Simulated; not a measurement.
# YLu2F: one candidate of a structure search, part 3 of 3

Aim: relax a trial structure of YLu2F and see where it ends.

DFT PBE, scalar-relativistic, plane waves, PAW.

## Step 4: Relaxation on the finer mesh

The end of the coarse run is made exact in the group found at a tolerance of 0.06 Å and reduced to its primitive cell.

Contents of input.yaml:

```yaml
crystal:
  lattice:
    - [6.1346948276, 0.0, 0.0]
    - [-3.0673474138, 5.3128015652, 0.0]
    - [0.0, 0.0, 4.1672306508]
  atoms:
    - { symbol: "Y", position: [0.0, 0.0, 0.5] }
    - { symbol: Lu, position: [0.3333333333, 0.6666666667, 0.5] }
    - { symbol: Lu, position: [0.6666666667, 0.3333333333, 0.5] }
    - { symbol: F, position: [0.0, 0.0, 0.0] }
basis:
  ecutwfc: 420
kpoints:
  mp_grid: { grid: [12, 12, 12] }
hamiltonian:
  xc: pbe
scf:
  occupations: { method: gaussian, width: 0.1 }
output:
  forces: true
  stress: true
  eigenvalues: true
  write_density: true
  write_potential: true
  elf: true
  volumetric_format: npy
relax:
  adjacent_minimum: "off"
  f_tol: 0.01
  max_steps: 80
  cell: { stress_tol: 0.05 }
```

Command:

```bash
> dft run input.yaml --threads 1 --pin off --max-ram 2560MiB --backend cpu --events-out ev --progress --plain --runs-dir out
```

Output:

```text
Warning: RAYON_NUM_THREADS=1 ignored (pool sized by the plan → 1); use --threads N
Engine: dft, aarch64-unknown-linux-gnu
Pseudopotentials: kind: paw
Pseudopotential: Y, paw, valence charge 11, recommended cutoff 420 eV (normal), Y.paw
Pseudopotential: Lu, paw, valence charge 25, recommended cutoff 420 eV (normal), Lu.paw
Pseudopotential: F, paw, valence charge 7, recommended cutoff 420 eV (normal), F.paw
Functional definition: PBE
  parameter kappa = 0.804
  parameter beta = 0.06672455060314922
  exchange = pbe_x(kappa = kappa, mu = beta*pi^2/3)
  correlation = pbe_c(beta = beta)
Crystal: 4 atoms, lattice volume = 135.820 Å³
Basis set: ecut = 420 eV, 2659 PW (Γ), exchange–correlation on 90×90×60 points (8 copies of the dense FFT grid, shifted against one another)
Bands: 41, of which v1, the nominal top of the filled ones, is band 34 counted from 1 (33 counted from 0)
Symmetry: 24 space group operations
Space group: P6/mmm (ITA 191), of the structure as read, at distance tolerance 5.1e-5 Å
k-points: 133 of 1728
Non-local potential: Y, projectors of the file, l = 0: 3, l = 1: 2, l = 2: 2, l = 3: 1
Non-local potential: Lu, projectors of the file, l = 0: 3, l = 1: 2, l = 2: 2, l = 3: 3
Non-local potential: F, projectors of the file, l = 0: 2, l = 1: 2, l = 2: 1
PAW form: soft (Blöchl's): semilocal exchange-correlation on the pseudo side does not see the compensation charge
PAW one-centre angular grid: Y, 590 points (default); XC on 64 Gauss nodes
PAW one-centre angular grid: Lu, 590 points (default); XC on 64 Gauss nodes
PAW one-centre angular grid: F, 110 points (default); XC on 64 Gauss nodes
Initial density: superposition of atomic densities (neutral atoms: chi_scale 0, normalization atom), corrected by the library's trained network
Initial wavefunctions: pseudopotential atomic-orbital guess
Functional: x = pbe(κ = 0.804, μ = 0.2195149727645171), c = pbe(β = 0.06672455060314922)
SCF iter   1: F=—  HF=-34121.236175 eV  |F-HF|=—  |Δ(HF+E_count)|=         —  Δρ=6.10e-3  dr2=1.74e-1  ethr=1.77e-3  ⟨swp⟩=6.4  Hψ=23091  notcnv=0
preconditioner: auto → Kerker (q_TF=auto, 2.431 Å⁻¹)  [metal: Δε(μ)=0.003 eV  Ē_g=6.400 eV  σ=0.100 eV  W_gap=0.02  n_scr=32 (ndim 8)  ℏωp=20.6 eV  f_vac=0.000  D(μ)=10.06/eV (n_scr^D=124)]
SCF iter   2: F=—  HF=-34121.214068 eV  |F-HF|=—  |Δ(HF+E_count)|=   2.21e-2  Δρ=3.64e-3  dr2=7.10e-2  ethr=2.56e-4  ⟨swp⟩=1.9  Hψ=8798  notcnv=0  defer=2
SCF iter   3: F=—  HF=-34121.210165 eV  |F-HF|=—  |Δ(HF+E_count)|=   3.90e-3  Δρ=1.87e-3  dr2=4.24e-3  ethr=1.04e-4  ⟨swp⟩=2.3  Hψ=9409  notcnv=0  defer=36
SCF iter   4: F=—  HF=-34121.201777 eV  |F-HF|=—  |Δ(HF+E_count)|=   8.39e-3  Δρ=1.05e-3  dr2=2.05e-3  ethr=6.23e-6  ⟨swp⟩=3.0  Hψ=13522  notcnv=0  defer=62
SCF iter   5: F=—  HF=-34121.201347 eV  |F-HF|=—  |Δ(HF+E_count)|=   4.31e-4  Δρ=4.39e-4  dr2=9.38e-4  ethr=3.01e-6  ⟨swp⟩=2.0  Hψ=9616  notcnv=0  defer=67
SCF iter   6: F=—  HF=-34121.201136 eV  |F-HF|=—  |Δ(HF+E_count)|=   2.10e-4  Δρ=3.13e-4  dr2=1.32e-4  ethr=1.38e-6  ⟨swp⟩=2.0  Hψ=8765  notcnv=0  defer=67
SCF iter   7: F=—  HF=-34121.201150 eV  |F-HF|=—  |Δ(HF+E_count)|=   1.37e-5  Δρ=2.65e-4  dr2=7.22e-5  ethr=1.94e-7  ⟨swp⟩=2.0  Hψ=9318  notcnv=0  defer=67
SCF iter   8: F=—  HF=-34121.200645 eV  |F-HF|=—  |Δ(HF+E_count)|=   5.05e-4  Δρ=5.44e-5  dr2=6.09e-6  ethr=1.06e-7  ⟨swp⟩=2.2  Hψ=9014  notcnv=0  defer=71
SCF iter   9: F=—  HF=-34121.200644 eV  |F-HF|=—  |Δ(HF+E_count)|=   7.75e-7  Δρ=1.25e-5  dr2=4.07e-7  ethr=8.96e-9  ⟨swp⟩=2.1  Hψ=10005  notcnv=0  defer=71
SCF iter  10: F=-34121.200644 eV  HF=-34121.200644 eV  |F-HF|=5.72e-9  |Δ(HF+E_count)|=   2.15e-7  Δρ=4.03e-6  dr2=3.59e-8  ethr=1.47e-10  ⟨swp⟩=19.1  Hψ=67481  notcnv=0
SCF 1 converged in 10 iterations: F = -34121.200644 eV  dr2 = 3.59e-8
relax step   1: F+E_penalty+E_count = -34121.20064399 eV  Δ(F+E_penalty+E_count) = +0.000e0 eV  max|allowed force component| = 2.776e-17 eV/Å  Δτ_max = 0.0000 Å  P = +0.085 GPa  Ω = 135.820 Å³  (10 SCF iters, dr2 threshold 1.00e-7 eV, accepted)
Crystal: 4 atoms, lattice volume = 135.888 Å³
Initial density: handed on by an earlier stage of this run
Initial wavefunctions: those handed on with the density
iter 1 solved again at ethr=3.05e-7 eV; its pass at ethr=3.10e-3 eV (dr2=2.07e-4 eV) is discarded
SCF iter   1: F=—  HF=-34121.201558 eV  |F-HF|=—  |Δ(HF+E_count)|=         —  Δρ=2.52e-4  dr2=1.94e-4  ethr=3.05e-7  ⟨swp⟩=3.0  Hψ=33522  notcnv=0
preconditioner: auto → Kerker (q_TF=auto, 2.431 Å⁻¹)  [metal: Δε(μ)=0.005 eV  Ē_g=6.357 eV  σ=0.100 eV  W_gap=0.03  n_scr=32 (ndim 8)  ℏωp=20.6 eV  f_vac=0.000  D(μ)=9.93/eV (n_scr^D=112)]
SCF iter   2: F=—  HF=-34121.201044 eV  |F-HF|=—  |Δ(HF+E_count)|=   5.14e-4  Δρ=1.27e-4  dr2=6.81e-5  ethr=2.86e-7  ⟨swp⟩=1.7  Hψ=5839  notcnv=0
SCF iter   3: F=—  HF=-34121.201035 eV  |F-HF|=—  |Δ(HF+E_count)|=   9.13e-6  Δρ=6.34e-5  dr2=6.58e-6  ethr=1.00e-7  ⟨swp⟩=2.0  Hψ=8468  notcnv=0
SCF iter   4: F=—  HF=-34121.201032 eV  |F-HF|=—  |Δ(HF+E_count)|=   3.25e-6  Δρ=3.52e-5  dr2=2.19e-6  ethr=9.68e-9  ⟨swp⟩=3.2  Hψ=12109  notcnv=0
SCF iter   5: F=—  HF=-34121.201031 eV  |F-HF|=—  |Δ(HF+E_count)|=   6.70e-7  Δρ=1.64e-5  dr2=7.09e-7  ethr=3.22e-9  ⟨swp⟩=2.7  Hψ=12194  notcnv=0
SCF iter   6: F=-34121.201031 eV  HF=-34121.201031 eV  |F-HF|=5.59e-8  |Δ(HF+E_count)|=   1.12e-7  Δρ=5.57e-6  dr2=9.26e-8  ethr=5.21e-10  ⟨swp⟩=14.1  Hψ=61730  notcnv=0
SCF 2 converged in 6 iterations: F = -34121.201031 eV  dr2 = 9.26e-8
  Residual-converged pass: ⟨swp⟩=1.0  Hψ=5986  notcnv=0  max |occ|·‖R‖ = 7.1e-9 eV (tolerance 1.0e-8 eV)  dr2=9.26e-8  dr2_onsite=4.53e-8  max |Δocc| = 1.5e-11
relax step   2: F+E_penalty+E_count = -34121.20103115 eV  Δ(F+E_penalty+E_count) = -3.872e-4 eV  max|allowed force component| = 2.313e-18 eV/Å  Δτ_max = 0.0000 Å  P = +0.020 GPa  Ω = 135.888 Å³  energy of the carried Pulay correction = -3.315e-5 eV  (6 SCF iters, dr2 threshold 3.55e-7 eV, accepted)
Crystal: 4 atoms, lattice volume = 135.915 Å³
iter 1 solved again at ethr=2.15e-8 eV; its pass at ethr=3.10e-3 eV (dr2=1.46e-5 eV) is discarded
SCF iter   1: F=—  HF=-34121.201524 eV  |F-HF|=—  |Δ(HF+E_count)|=         —  Δρ=6.15e-5  dr2=1.36e-5  ethr=2.15e-8  ⟨swp⟩=3.0  Hψ=33578  notcnv=0
SCF iter   2: F=—  HF=-34121.201037 eV  |F-HF|=—  |Δ(HF+E_count)|=   4.88e-4  Δρ=3.51e-5  dr2=5.43e-6  ethr=2.00e-8  ⟨swp⟩=2.0  Hψ=7608  notcnv=0
SCF iter   3: F=—  HF=-34121.201036 eV  |F-HF|=—  |Δ(HF+E_count)|=   9.68e-7  Δρ=1.23e-5  dr2=2.88e-7  ethr=7.98e-9  ⟨swp⟩=2.0  Hψ=6671  notcnv=0
SCF iter   4: F=—  HF=-34121.201036 eV  |F-HF|=—  |Δ(HF+E_count)|=   2.29e-8  Δρ=8.35e-6  dr2=1.15e-7  ethr=4.23e-10  ⟨swp⟩=3.0  Hψ=13680  notcnv=0
SCF iter   5: F=—  HF=-34121.201036 eV  |F-HF|=—  |Δ(HF+E_count)|=   5.51e-8  Δρ=5.27e-6  dr2=4.40e-8  ethr=1.69e-10  ⟨swp⟩=3.0  Hψ=12229  notcnv=0
SCF iter   6: F=-34121.201036 eV  HF=-34121.201036 eV  |F-HF|=4.01e-9  |Δ(HF+E_count)|=   2.96e-8  Δρ=2.01e-6  dr2=7.83e-9  ethr=2.38e-11  ⟨swp⟩=9.2  Hψ=53379  notcnv=0
SCF 3 converged in 6 iterations: F = -34121.201036 eV  dr2 = 7.83e-9
relax step   3: F+E_penalty+E_count = -34121.20103577 eV  Δ(F+E_penalty+E_count) = -4.615e-6 eV  max|allowed force component| = 1.850e-17 eV/Å  Δτ_max = 0.0000 Å  P = +0.000 GPa  Ω = 135.915 Å³  energy of the carried Pulay correction = -4.810e-5 eV  (6 SCF iters, dr2 threshold 1.62e-8 eV, accepted)
Initial wavefunctions: pseudopotential atomic-orbital guess (no wavefunctions were taken with the density)
iter 1 solved again at ethr=4.97e-7 eV; its pass at ethr=3.10e-3 eV (dr2=3.38e-4 eV) is discarded
SCF iter   1: F=—  HF=-34121.201573 eV  |F-HF|=—  |Δ(HF+E_count)|=         —  Δρ=1.16e-5  dr2=6.39e-8  ethr=4.97e-7  ⟨swp⟩=4.1  Hψ=42734  notcnv=0
eigensolver tolerance schedule: the retry pair's looser diagonalisation over-reported the residual by 5291.09 of it (diagonalisation noise at 5.63 of the residual, at the tolerance the schedule requests for it); recorded, not acted on — ethr = c·dr2/N_el stays at c = 1.0e-1
SCF iter   2: F=—  HF=-34121.201087 eV  |F-HF|=—  |Δ(HF+E_count)|=   4.86e-4  Δρ=9.36e-6  dr2=4.55e-8  ethr=9.40e-11  ⟨swp⟩=4.2  Hψ=18937  notcnv=0
SCF iter   3: F=—  HF=-34121.201087 eV  |F-HF|=—  |Δ(HF+E_count)|=  5.60e-10  Δρ=6.12e-6  dr2=1.51e-8  ethr=6.69e-11  ⟨swp⟩=2.0  Hψ=6147  notcnv=0
SCF iter   4: F=—  HF=-34121.201087 eV  |F-HF|=—  |Δ(HF+E_count)|=   8.27e-9  Δρ=1.23e-6  dr2=1.81e-9  ethr=2.23e-11  ⟨swp⟩=2.1  Hψ=8822  notcnv=0
SCF iter   5: F=—  HF=-34121.201087 eV  |F-HF|=—  |Δ(HF+E_count)|=  8.80e-10  Δρ=1.40e-6  dr2=1.55e-9  ethr=2.66e-12  ⟨swp⟩=3.0  Hψ=13076  notcnv=0
SCF iter   6: F=—  HF=-34121.201087 eV  |F-HF|=—  |Δ(HF+E_count)|=  3.86e-10  Δρ=1.20e-6  dr2=8.88e-10  ethr=2.28e-12  ⟨swp⟩=2.1  Hψ=8625  notcnv=0
SCF iter   7: F=-34121.201087 eV  HF=-34121.201087 eV  |F-HF|=2.91e-11  |Δ(HF+E_count)|=  2.04e-10  Δρ=1.04e-7  dr2=3.27e-11  ethr=1.00e-12  ⟨swp⟩=7.8  Hψ=42162  notcnv=0
SCF 4 converged in 7 iterations: F = -34121.201087 eV  dr2 = 3.27e-11
relax step   4: F+E_penalty+E_count = -34121.20108683 eV  Δ(F+E_penalty+E_count) = -5.107e-5 eV  max|allowed force component| = 1.619e-17 eV/Å  Δτ_max = 0.0000 Å  P = +0.001 GPa  Ω = 135.915 Å³  stress off target by 5.40e-3 GPa  SCF on the basis re-selected at this cell (its energy is not comparable with the rows above)  (7 SCF iters)
basis re-selected at this cell: Δ(F+E_penalty+E_count) = -5.107e-5 eV, ΔP = +0.001 GPa vs the last step (what re-selecting the basis moved, of the pressure what is left beyond the Pulay correction that the steps carried, after the strain that the cell walked since its last selection, with what the two solves' SCF thresholds leave and, on support functions, any second-order correction that the steps lacked; it is no measure of the basis error at this ecutwfc). This SCF's stress stands 5.40e-3 GPa from its target on what of the cell is left free (relax.cell.stress_tol is 5.00e-2 GPa) and its largest allowed force component is 1.62e-17 eV/Å (relax.f_tol is 1.00e-2 eV/Å): within both
SCF converged after 7 iterations
Free energy (F): -34121.201087 eV
Harris-Foulkes:  -34121.201087 eV  (|F-HF|=2.91e-11)
Internal energy: -34121.151423 eV  (E = F + TS)
E sigma→0 (E₀):  -34121.176255 eV
Entropy (-TS):   -0.049663 eV (-12.416 meV/atom)
Fermi energy:    8.101953 eV
--- Per-component energies (eV) ---
  E_band       = -509.850591
  E_kinetic    = 1336.683298
  E_local      = -17322.733155  (includes V_loc(G=0)·N_el)
  E_nonlocal   = 1279.863804
  E_hartree    = 7209.789108
  E_xc         = -682.913456
  E_vxc        = -809.056565  (∫ρ·V_xc dr)
  E_paw        = -17774.855832  (= ΣΔE_a)
  E_vpaw       = 585.811715  (= ΣTr[D̂ρ^β])
  E_aug_tail   = 0.002175  (compensation charges beyond the density's cutoff)
  E_ewald      = -8166.987365
  E_smearing   = -0.049663  (= −TS)
  E_closure    = -0.000000  (closes the sum)
  Σ components = -34121.201087   (vs F -34121.201087, Δ=0.00e0)
--- Forces (eV/Å), atoms counted from 1 ---
  atom   1  Y      0.00000000     0.00000000     0.00000000
  atom   2  Lu     0.00000000    -0.00000000     0.00000000
  atom   3  Lu     0.00000000     0.00000000    -0.00000000
  atom   4  F      0.00000000     0.00000000     0.00000000
  max |Σ_I F_I| component: 0.00e0 eV/Å
--- Stress (GPa, compression-positive) ---
       -0.000669       0.000000       0.000000
       -0.000000      -0.000669      -0.000000
        0.000000      -0.000000       0.005404
  P = ⅓ Tr σ = 0.0014 GPa (0.014 kbar)
--- Band table (eV; the first three rows and the last of 133) ---
  k-point 0: bands = ["-49.2188", "-49.2088", "-34.9730", "-19.9451", "-19.9189", "-19.8582", "-19.8582", "-19.7301", "-19.7301", "-17.2163", "-15.2781", "-14.9725", "-14.9725", "1.6810", "1.6810", "2.0389", "2.0462", "2.0462", "2.0621", "2.0623", "2.0623", "2.0640", "2.0783", "2.0783", "2.0837", "2.0837", "2.0875", "2.0916", "2.1307", "2.1342", "3.4192", "7.7930", "7.7930", "7.9670", "8.1749", "8.4022", "8.4022", "9.8785", "9.8785", "9.9710", "9.9710"]
  k-point 1: bands = ["-49.2187", "-49.2088", "-34.9719", "-19.9472", "-19.9207", "-19.8580", "-19.8580", "-19.7300", "-19.7300", "-17.3705", "-15.0750", "-14.9715", "-14.9715", "1.6543", "1.6543", "1.8878", "2.0452", "2.0467", "2.0467", "2.0626", "2.0626", "2.0632", "2.0781", "2.0781", "2.0841", "2.0841", "2.0875", "2.0916", "2.1307", "2.1342", "3.4765", "7.8104", "7.8104", "7.9710", "8.2869", "8.4210", "8.4210", "9.8850", "9.8850", "9.9347", "9.9347"]
  k-point 2: bands = ["-49.2186", "-49.2087", "-34.9689", "-19.9528", "-19.9258", "-19.8575", "-19.8575", "-19.7296", "-19.7296", "-17.6952", "-14.9688", "-14.9688", "-14.6129", "1.4459", "1.5828", "1.5828", "2.0430", "2.0479", "2.0479", "2.0611", "2.0635", "2.0635", "2.0777", "2.0777", "2.0849", "2.0849", "2.0877", "2.0917", "2.1308", "2.1343", "3.6402", "7.8627", "7.8627", "7.9631", "8.4754", "8.4754", "8.6208", "9.6722", "9.6722", "9.9098", "9.9098"]
  k-point 132: bands = ["-49.2133", "-49.2133", "-34.9567", "-19.9610", "-19.9610", "-19.8698", "-19.7925", "-19.7925", "-19.7107", "-18.5163", "-14.9587", "-14.9587", "-13.1599", "-0.2366", "1.2944", "1.2944", "2.0440", "2.0440", "2.0502", "2.0582", "2.0582", "2.0686", "2.0701", "2.0811", "2.0811", "2.0901", "2.1112", "2.1112", "2.1125", "2.1125", "6.4039", "6.4039", "7.0620", "7.7180", "7.9566", "7.9566", "9.0112", "9.0353", "9.0353", "10.9949", "10.9949"]
--- Relaxed structure (3 steps of the walk, 3 accepted, 1 SCFs on fresh bases) ---
  F+E_penalty+E_count = -34121.20108683 eV   max|allowed force component| = 1.619e-17 eV/Å   (the final SCF, on the basis selected at the relaxed cell)
  cell:  # Å, volume = 135.9153 Å³
    - [6.1292652337145, 0.0, -1.2258692312185717e-33]
    - [-3.06463261685725, 5.308099398929523, 1.562442051601557e-19]
    - [-8.327194714246498e-34, 1.2255410497922838e-19, 4.177542129615586]
  atoms:
    - { symbol: Y, position: [1.0532429383367696e-35, -1.504632769052528e-36, 0.5] }
    - { symbol: Lu, position: [0.33333333333333337, 0.6666666666666669, 0.5] }
    - { symbol: Lu, position: [0.6666666666666667, 0.33333333333333337, 0.5] }
    - { symbol: F, position: [8.480240988520151e-36, 6.608208026182461e-36, 7.24454326306137e-71] }
```

Run time: 5.1 min. Hardware: 1 thread of Arm Neoverse V1, shared host; peak memory 0.8 GiB.

Step by step:

```
step  E - E(step 1) (eV/cell)  largest force component (eV/Å)  pressure (GPa)  volume (Å³)
   1                   0.0000                          0.0000            0.08       135.82
   2                  -0.0004                          0.0000            0.02       135.89
   3                  -0.0004                          0.0000            0.00       135.92
   4                  -0.0004                          0.0000            0.00       135.92
```

Step 1 is the start. Step 4 repeats the geometry before it on a plane-wave basis chosen anew for that cell, so its energy need not be comparable with the rows above.

|  | before | after | change |
| --- | --- | --- | --- |
| a (Å) | 6.135 | 6.129 | -0.1 % |
| b (Å) | 6.135 | 6.129 | -0.1 % |
| c (Å) | 4.167 | 4.178 | +0.2 % |
| volume (Å³/atom) | 33.96 | 33.98 | +0.1 % |
| shortest distance (Å) | 2.084 | 2.089 | +0.2 % |
| space group (0.01 Å) | P6/mmm | P6/mmm | same |

The run keeps the 24 symmetry operations of the start, so it could not have lowered the symmetry.

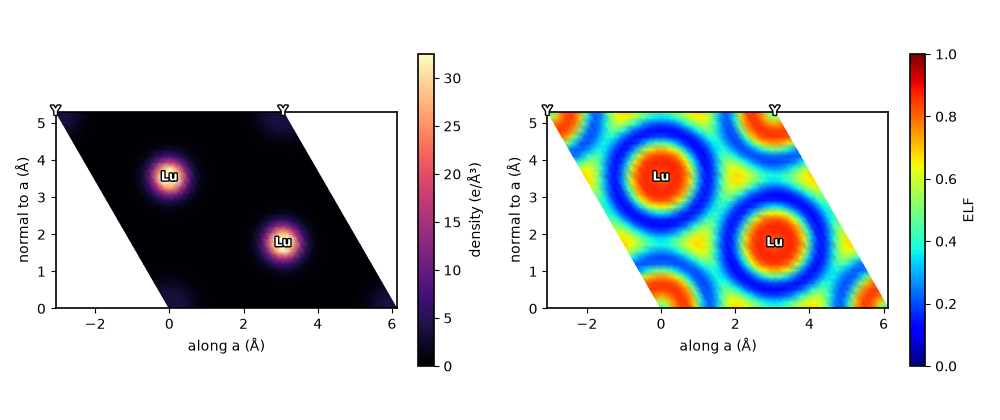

Density (left) and ELF (right) in a lattice plane of the grid's cell (edges 6.13 and 6.13 Å, at 0.500 of the third edge), which holds Y and Lu. Only atoms in the plane are labelled; the density scale stops at 32.50 e/Å³. Both are smooth fields of the valence electrons: close to the nuclei they are not physical.

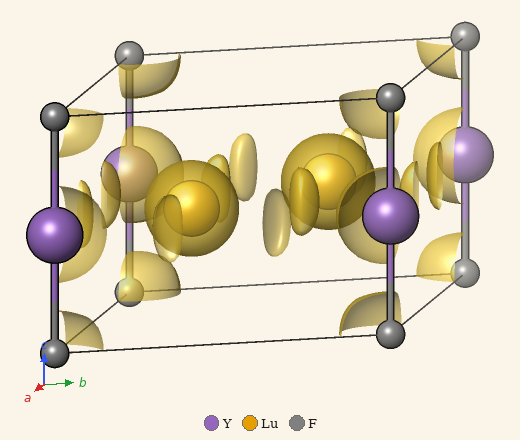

Surface of ELF = 0.62, drawn in one cell.

Maxima of ELF outside the ion cores: 0.81 in the shell around F, 0.6 Å from F; 0.68 between the atoms, 2.0 Å from Y.

## Step 5: Changed: xc_grid 3, mixing.algorithm msr1, mixing.beta 0.9, ecutwfc left out

Contents of input.yaml:

```yaml
crystal:
  lattice:
    - [6.1292652337, 0.0, 0.0]
    - [-3.0646326169, 5.3080993989, 0.0]
    - [0.0, 0.0, 4.1775421296]
  atoms:
    - { symbol: "Y", position: [0.0, 0.0, 0.5] }
    - { symbol: Lu, position: [0.3333333333, 0.6666666667, 0.5] }
    - { symbol: Lu, position: [0.6666666667, 0.3333333333, 0.5] }
    - { symbol: F, position: [0.0, 0.0, 0.0] }
basis:
  xc_grid: 3
kpoints:
  mp_grid: { grid: [12, 12, 12] }
hamiltonian:
  xc: pbe
scf:
  occupations: { method: gaussian, width: 0.1 }
  mixing: { algorithm: msr1, beta: 0.9 }
output:
  forces: true
  eigenvalues: true
  stress: true
```

Command:

```bash
> dft run input.yaml --threads 1 --pin off --max-ram 2560MiB --backend cpu --events-out ev --progress --plain --runs-dir out
```

Output (excerpt; [...] marks lines left out):

```text
Warning: RAYON_NUM_THREADS=1 ignored (pool sized by the plan → 1); use --threads N
[...]
Pseudopotentials: kind: paw
Pseudopotential: Y, paw, valence charge 11, recommended cutoff 420 eV (normal), Y.paw
Pseudopotential: Lu, paw, valence charge 25, recommended cutoff 420 eV (normal), Lu.paw
Pseudopotential: F, paw, valence charge 7, recommended cutoff 420 eV (normal), F.paw
Functional definition: PBE
[...]
Crystal: 4 atoms, lattice volume = 135.915 Å³
[...]
--- Forces (eV/Å), atoms counted from 1 ---
  atom   1  Y      0.00000000     0.00000000     0.00000000
  atom   2  Lu    -0.00000000    -0.00000000     0.00000000
  atom   3  Lu     0.00000000     0.00000000     0.00000000
  atom   4  F      0.00000000    -0.00000000     0.00000000
[...]
--- Stress (GPa, compression-positive) ---
       -0.000751       0.000000       0.000000
        0.000000      -0.000751       0.000000
        0.000000       0.000000       0.005361
  P = ⅓ Tr σ = 0.0013 GPa (0.013 kbar)
--- Band table (eV; the first three rows and the last of 133) ---
[...]
```

Wall time 67 s (1 thread of Arm Neoverse V1, shared host); peak memory 0.78 GiB.

| run | ending | energy change | pressure (GPa) | gap (eV) | force (eV/Å) | cycles | time |
| --- | --- | --- | --- | --- | --- | --- | --- |
| step 4 | converged | 0 | 0.0 | 0.00 | 0.00 | - | 5.1 min |
| variant | converged | 0.0 meV/atom | 0.0 | 0.00 | 0.00 | 10 | 67 s |

Changing the numerical grids and mixing leaves the energy as it was (0.0 meV/atom).

## Step 6: Results

The summary covers parts 1 to 3. Changes of volume or cell count from the first structure of part 1.

| quantity | value |
| --- | --- |
| symmetry at the end (tolerance 0.05 Å) | space group P6/mmm (No. 191) |
| conventional cell | a = 6.129 Å, b = 6.129 Å, c = 4.178 Å, α = 90.00°, β = 90.00°, γ = 120.00° |
| volume | 33.98 Å³/atom |
| energy over the elements (uncorrected; H, N, O, F and Cl as molecules) | -0.52 eV/atom |
| gap on the mesh | none (metal) |

What this shows: The space group P6/mmm (No. 191) is kept, and the volume per atom grows by 50.4 % from the first guess. It lies below the elements, which doesn't yet make it stable: competing phases were not computed in this session. No finished test with a distortion of lower symmetry is shown, so the end may be a saddle point. The runs treat Lu without spin-orbit coupling.
